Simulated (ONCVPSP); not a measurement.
# Hydrogen: generating and testing an ONCV potential

Do these settings give a usable potential? It is generated, then checked for transferability, scattering, ghosts and hardness.

The numbers are computed with ONCVPSP 4.0.1.1 (patched build) (PBEsol, scalar-relativistic, spin-unpolarised reference atom).

## (1) The atom and the settings

Typed settings, in words:

| Item | Value |
| --- | --- |
| element | hydrogen (H, Z = 1) |
| type | optimised norm-conserving Vanderbilt (ONCV) |
| frozen core | none |
| valence charge | 1 |
| reference configuration | 1s1 |
| partial waves | 1s: rc 0.95 bohr, ncon 4, nbas 9, qcut 6 1/bohr, 1 projector; p scattering state at 0.31 Ha: rc 0.85 bohr, ncon 4, nbas 7, qcut 5.3 1/bohr, 2 projectors, debl 1.3 Ha |
| local potential | polynomial inside 0.80 bohr (lpopt 5, dvloc0 0 Ha) |
| core correction | not asked for |

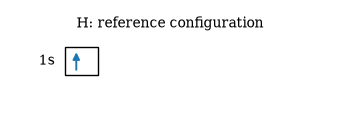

The outer shells as boxes. The arrows follow Hund's rule for the drawing; the calculation itself is spin-unpolarised.

The nodes and maxima of the atom's own shells, from an earlier all-electron run, set the scale for the radii.

All-electron outer shells of the reference configuration (PBEsol, scalar-relativistic, ld1.x):

| shell | level (eV) | outermost node (bohr) | outermost maximum (bohr) |
| --- | --- | --- | --- |
| 1s | -6.33 | – | 1.05 |

## (2) The generation run

Contents of H.dat:

```
# ATOM AND REFERENCE CONFIGURATION
# atsym  z   nc   nv     iexc    psfile
  H 1.00    0    1  -116133      upf
#
#   n    l    f
    1    0    1.00
#
# PSEUDOPOTENTIAL AND OPTIMIZATION
# lmax
    1
#
#   l,   rc,      ep,       ncon, nbas, qcut
    0    0.95    0.00    4    9    6.00
    1    0.85    0.31    4    7    5.30
#
# LOCAL POTENTIAL
# lloc, lpopt,  rc(5),   dvloc0
    4    5    0.80    0.00
#
# VANDERBILT-KLEINMAN-BYLANDER PROJECTORs
# l, nproj, debl
    0    1    0.70
    1    2    1.30
#
# MODEL CORE CHARGE
# icmod, fcfact, rcfact
    0    0.00    0.00
#
# LOG DERIVATIVE ANALYSIS
# epsh1, epsh2, depsh
   -2.00    5.00    0.02
#
# OUTPUT GRID
# rlmax, drl
    6.00    0.01
#
# TEST CONFIGURATIONS
# ncnf
    1
# nvcnf
#   n    l    f
    1
    1    0    0.50
#
```

On the command line:

```
$ oncvpsp.x < H.dat > H.out
```

Output in H.out (without the consistency checks and plot data):

```text
ONCVPSP  (Optimized Norm-Conservinng Vanderbilt PSeudopotential)
scalar-relativistic version 4.0.1.1, modified

#   n    l    f        energy (Ha)
    1    0    1.00    -2.3269623E-01

Reference configufation results
  iterations    20
  all-electron total energy (Ha)   -4.49898245D-01

Begin loop to  construct optimized pseudo wave functions
and semi-local pseudopoentials for all angular momenta

Calculating optimized projector #   1

 for l=   0

    Fraction of norm inside rc  0.263019
    Optimizing pswf for qcut=   5.99 a_B^-1,  ecut=  17.97 Ha
    Residual kinetic energy error=  7.00D-04 Ha

    Energy error per electron        Cutoff
         Ha          eV             Ha
         0.01000     0.27211        8.12
         0.00100     0.02721       16.50
         0.00010     0.00272       89.55
         0.00001     0.00027      252.12

   Wellstate for l =  1  n =  2
     eigenvalue =   0.3100
     asymptotic potential =   0.8100
     half-point radius =  4.3581

   Wellstate for l =  1  n =  3
     eigenvalue =   1.6100
     asymptotic potential =   2.1100
     half-point radius =  3.2601

Calculating optimized projector #   1

 for l=   1

    Fraction of norm inside rc  0.009246
    Optimizing pswf for qcut=   5.30 a_B^-1,  ecut=  14.06 Ha
    Residual kinetic energy error=  3.93D-05 Ha

    Energy error per electron        Cutoff
         Ha          eV             Ha
         0.01000     0.27211        1.61
         0.00100     0.02721        3.99
         0.00010     0.00272       10.19
         0.00001     0.00027       21.52

Calculating optimized projector #   2

 for l=   1

    Fraction of norm inside rc  0.037552
    Optimizing pswf for qcut=   5.30 a_B^-1,  ecut=  14.06 Ha
    Residual kinetic energy error=  2.74D-04 Ha

    Energy error per electron        Cutoff
         Ha          eV             Ha
         0.01000     0.27211        4.34
         0.00100     0.02721        8.98
         0.00010     0.00272       18.45
         0.00001     0.00027       32.46

Construct Vanderbilt / Kleinmman-Bylander projectors

B matrix Hermiticity error, ll=   1
   1   2    2.3633E-06

  Orthonormal projector coefficients -6.2721E+01 -5.6738E-01

Pseudoatom total energy   -0.449636

Diagnostic tests using Vanderbilt-Kleinman-Bylander pseudopotentials
  1 or more projectors used as specified by nproj input data

   l    rcore       rmatch      e in        delta e   norm test  slope test

   0   0.9502639   0.9791160  -0.2326962  -0.0000024   0.9999986   0.9999664

   1   0.8532584   0.8791652   0.3100000  -0.0000035   1.0000404   1.0000404
   1   0.8532584   0.8791652   1.6100000   0.0000135   1.0000520   1.0000520

 Testing for bound ghosts
   n   l    E NL Schr. Eq   E Basis Diag.   E Cutoff

   1   0       -0.232699       -0.117605    288.50

 Testing for highly-localized positive-energy ghosts
       l    <radius>/rc     E Basis Diag.   E Cutoff

Test configuration 0

   n   l     f        eae           eps        diff
   1   0  1.0000   -0.23269623   -0.23269861   -2.38D-06

    Total energies and differences
      AE_ref= -4.49898245D-01  AE_tst= -4.49898245D-01  dif=  0.00D+00
      PS_ref= -4.49636418D-01  PS_tst= -4.49636418D-01  dif= -3.89D-16
      PSP excitation error=  3.89D-16

Test configuration 1

   n   l     f        eae           eps        diff
   1   0  0.5000   -0.45654404   -0.45634049    2.04D-04

    Total energies and differences
      AE_ref= -4.49898245D-01  AE_tst= -2.78739186D-01  dif=  1.71D-01
      PS_ref= -4.49636418D-01  PS_tst= -2.78514233D-01  dif=  1.71D-01
      PSP excitation error=  3.69D-05
```

Run time: 2.1 s. Hardware: 1 thread of Neoverse-N1, shared host.

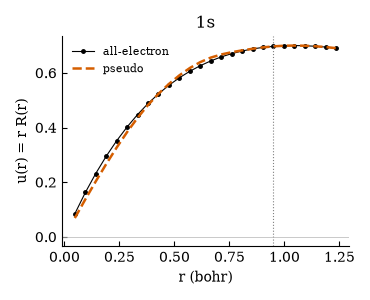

All-electron and pseudo partial waves (1s), with the matching radii dotted. The curves join 26 sampled radii.

## (3) Transferability, from the output's test configurations

Excitation and ionisation energies from 1s1, with the error of the potential.

```csv
valence configuration,charge,ΔE all-electron (eV),error AE − PS (meV)
1s0.5,+0.5,4.657,+1.0
```

## (4) Does it scatter like the atom?

Taken from the files of the generation run. The phase is arctan(r·R′/R) of the radial function R, unwrapped, with energies in Ha. A pole is an energy at which the radial function vanishes at the test radius. The pseudo phase is shifted by a multiple of π to meet the all-electron one at the reference energy. Levels narrower than the energy grid can be missing from the poles. The last column is the largest difference on the grid between −0.5 and +0.5 Ha.

```tsv
channel	radius (bohr)	reference (Ha)	poles AE	poles PS	window around the reference with phases within 0.05 rad (Ha)	largest difference near zero (rad)
s	0.96	-0.23	2.97	3.03	the whole range	0.000
p	0.86	0.31	none	none	the whole range	0.000
```

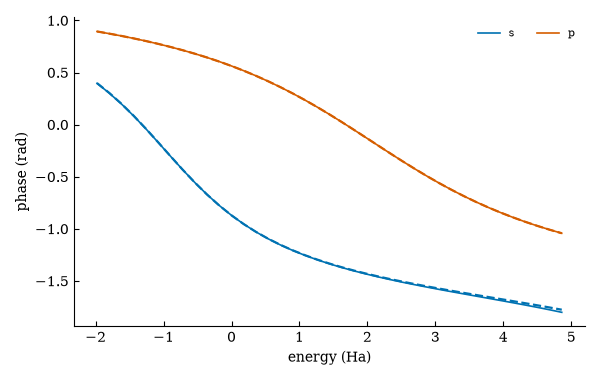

Phases by channel: all-electron solid, pseudo dashed.

## (5) Plane-wave cutoff and ghosts

From the same output: the cutoffs (Ha) at which the residual kinetic energy of the hardest occupied pseudo-wave falls to 1 and 0.1 mHa per electron are 16 Ha and 90 Ha.

The program's own ghost test: no bound ghost flagged; no localised positive-energy state flagged.

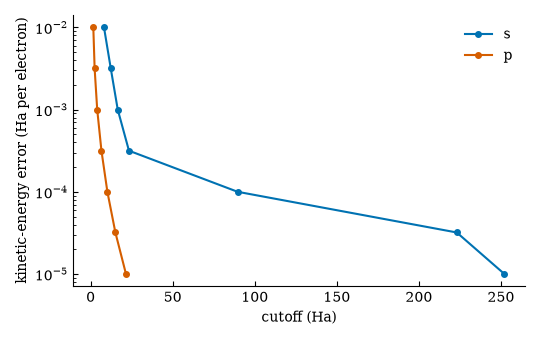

Convergence profile of the first projector's wave in each channel.

## (6) Outcome

```
                                                quantity                value
  cutoffs for 1 and 0.1 mHa per electron, occupied waves      16 Ha and 90 Ha
                                            bound ghosts           none found
                                          GHOST(+) flags   none at low energy
                            largest test error (AE − PS)  +1.0 meV, for 1s0.5
largest phase difference near zero energy, channels read            0.000 rad
```

The worst unpolarised test, 1s0.5, is off by 1.0 meV on 4.7 eV; by total energies transferability rates as very good. The potential is soft on the atom at that tolerance: the looser tolerance needs 16 Ha. The tighter tolerance needs 90 Ha, and converged work needs a cutoff nearer that. It is free of bound ghosts as far as tested. Near zero energy the phases of the channels with partial waves agree within 0.001 rad. These are tests on the free atom; a crystal test is still owed.
